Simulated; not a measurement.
GaH5S: several calculations on one system

### Relaxation

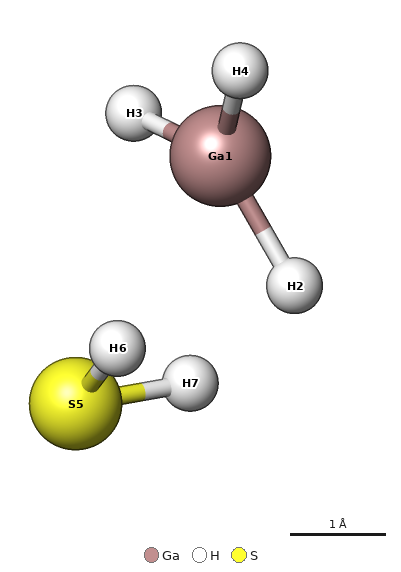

This is the input geometry for a relaxation of GaH5S. Style: ball-and-stick. Shown from a free direction.

The run was meant to prepare an end point of a later path (reaction) calculation, from a guessed geometry; whether the relaxed structure still is that end point isn't judged here.

Method: RKS B3LYP-D4/def2-SVP.

Input file:
```yaml
crystal:
  periodic: [false, false, false]
  atoms:
    - { symbol: Ga, position_ang: [0.069101, 0.288894, -0.065067] }
    - { symbol: H, position_ang: [-0.038277, 0.125589, 1.496526] }
    - { symbol: H, position_ang: [1.427504, 0.696181, -0.731244] }
    - { symbol: H, position_ang: [-1.241219, 0.068218, -0.908226] }
    - { symbol: S, position_ang: [0.277239, -2.976924, 1.058229] }
    - { symbol: H, position_ang: [-0.994414, -3.128361, 0.623212] }
    - { symbol: H, position_ang: [0.000666, -1.738497, 1.61037] }
basis:
  gaussian: { orbitals: def2-SVP }
hamiltonian:
  xc: b3lyp
  dispersion: d4
relax:
  f_tol: 0.03
  max_steps: 50
```

Launched with:
```bash
dft run input.yaml --threads 1 --pin off --max-ram 2048MiB --backend cpu --events-out ev --progress --plain --runs-dir out
```

Question: Predict the outcome.

Answer: The atom that moves furthest after the best rigid fit is H7 (1.01 Å). By element the largest moves are H 1.01 Å, S 0.76 Å, Ga 0.22 Å. Among the contacts that change: Ga1–S5 3.460 → 2.688 Å, S5–H7 1.384 → 1.353 Å, Ga1–H2 1.574 → 1.580 Å. New bonds form, among them: Ga1–S5 (3.46 → 2.69 Å). Bond angles that change, for instance: H3–Ga1–H4 122.0° → 119.6°. After 15 accepted moves (19 points after the start) the energy has fallen by 8.87 kcal/mol. Largest force component: 0.66 eV/Å at the start, 0.014 eV/Å at the end. The line search rejected the trial steps at points 8, 10, 17, 18 of the run, counted from 0. The forces were under the threshold at step 7 (counted from 0), but the run went on from there.

Step by step:

| step | E − E(0), kcal/mol | largest force component, eV/Å | note |
| --- | --- | --- | --- |
| 0 | 0.00 | 0.6649 |  |
| 1 | -1.52 | 0.9474 |  |
| 2 | -2.83 | 1.0674 |  |
| 3 | -5.09 | 0.9116 |  |
| 4 | -7.12 | 0.8671 |  |
| 5 | -8.32 | 0.0812 |  |
| 6 | -8.46 | 0.0408 |  |
| 7 | -8.53 | 0.0193 |  |
| 8 | -8.21 | 0.7195 | rejected |
| 9 | -8.55 | 0.2112 |  |
| 10 | -8.55 | 0.2089 | rejected |
| 11 | -8.62 | 0.0122 |  |
| 12 | -8.66 | 0.0405 |  |
| 13 | -8.70 | 0.1344 |  |
| 14 | -8.72 | 0.2755 |  |
| 15 | -8.83 | 0.0087 |  |
| 16 | -8.85 | 0.1064 |  |
| 17 | -8.54 | 0.5685 | rejected |
| 18 | -8.85 | 0.0460 | rejected |
| 19 | -8.87 | 0.0136 |  |

Final geometry:

```xyz
7

Ga   -0.0687    0.1272   -0.0008
H    -0.5302    0.5288    1.4556
H     1.4421    0.3267   -0.4051
H    -1.1606   -0.0363   -1.1274
S     0.1537   -2.5095    0.4706
H    -1.0788   -2.6763    1.0050
H     0.7431   -2.4255    1.6860
```

The end point in the same view:

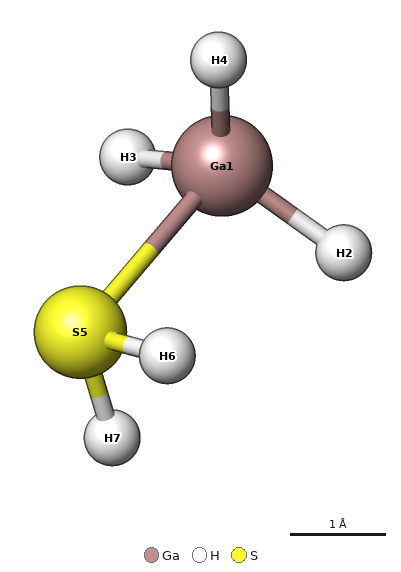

### Relaxation

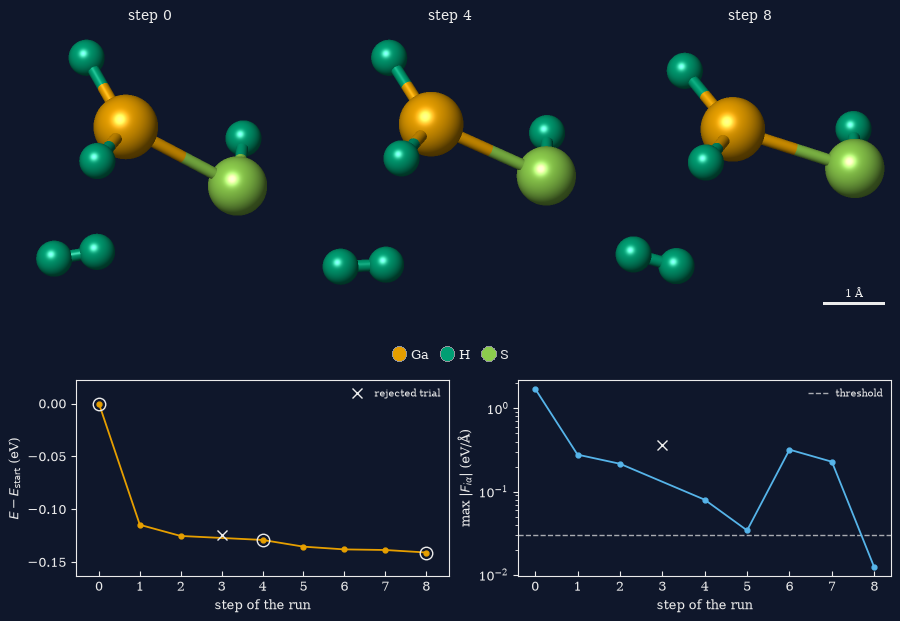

Frames of a relaxation of GaH5S, marked on the history of the run. The picture is a ball-and-stick view, seen at a tilt.

The run was meant to prepare an end point of a later path (reaction) calculation, from a guessed geometry; whether the relaxed structure still is that end point isn't judged here.

These are results of RKS B3LYP-D4/def2-SVP, not measurements.

Input file:
```yaml
crystal:
  periodic: [false, false, false]
  atoms:
    - { symbol: Ga, position_ang: [0.063319, -0.540581, -0.430108] }
    - { symbol: H, position_ang: [-0.010539, 0.001956, 2.286065] }
    - { symbol: H, position_ang: [1.379058, 0.296598, -0.511669] }
    - { symbol: H, position_ang: [-1.380226, -0.092511, -0.829074] }
    - { symbol: S, position_ang: [0.340393, -2.643357, 0.34336] }
    - { symbol: H, position_ang: [-0.95364, -3.017674, 0.191977] }
    - { symbol: H, position_ang: [0.062235, -0.669332, 2.033249] }
basis:
  gaussian: { orbitals: def2-SVP }
hamiltonian:
  xc: b3lyp
  dispersion: d4
relax:
  f_tol: 0.03
  max_steps: 50
```

Run as
```bash
dft run input.yaml --threads 1 --pin off --max-ram 2048MiB --backend cpu --events-out ev --progress --plain --runs-dir out
```

**What happens along the run?**

The largest move after the best rigid fit is that of S5, 0.44 Å. By element the largest moves are S 0.44 Å, H 0.43 Å, Ga 0.13 Å. Among the contacts that change: H2–H7 0.721 → 0.762 Å, Ga1–S5 2.258 → 2.223 Å. After 7 accepted moves (8 points after the start) the energy has fallen by 0.141 eV. The largest force component goes from 1.7 to 0.012 eV/Å. The line search rejected the trial step at point 3 of the run, counted from 0. From step 0 to 4: H7 moves most (0.30 Å), energy −0.129 eV. From step 4 to 8: H4 moves most (0.26 Å), energy −0.012 eV.

Limits of the set-up: the start holds two separate molecules, 2.5 Å apart at their closest, whose relative position is a soft coordinate.

### Path

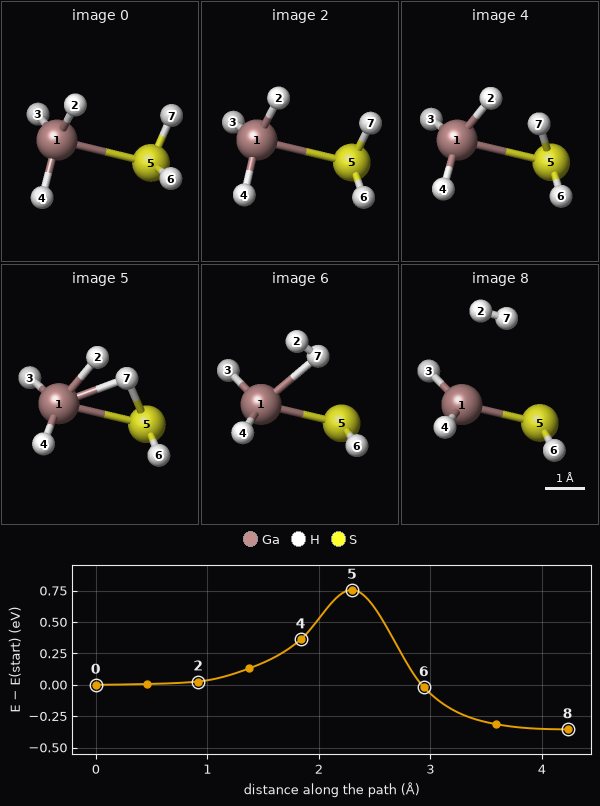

NEB run on GaH₅S. Images are numbered from 0 (start) to 8 (end). Style: ball-and-stick. Shown at a tilt.

Computed with RKS B3LYP-D4/def2-SVP. Set-up: 7 movable images; climbing image; force threshold 0.05 eV/Å; iteration limit 60; starting path through a guess of the saddle point.

### Describe the mechanism and the energy profile.

Forward barrier 0.76 eV, backward barrier 1.11 eV, with image 5 at the top; the reaction energy is −0.35 eV. Breaking: Ga1–H2 (1.58 → 1.74 at the top → 2.89 Å), S5–H7 (1.35 → 1.67 at the top → 3.45 Å). Forming: H2–H7 (3.23 → 1.10 at the top → 0.76 Å). The band is converged.

Wall time of the runs: B3LYP-D4/def2-SVP relaxation (2 runs, 7 atoms), 20 to 38 s each; B3LYP-D4/def2-SVP vibrational analysis, 58 s; B3LYP-D4/def2-SVP path search (7 atoms), 3 min. They ran on one thread of AMD EPYC 7B13 (Zen 3). This isn't a like-for-like benchmark. The hosts were shared with other jobs. The program was a development build.
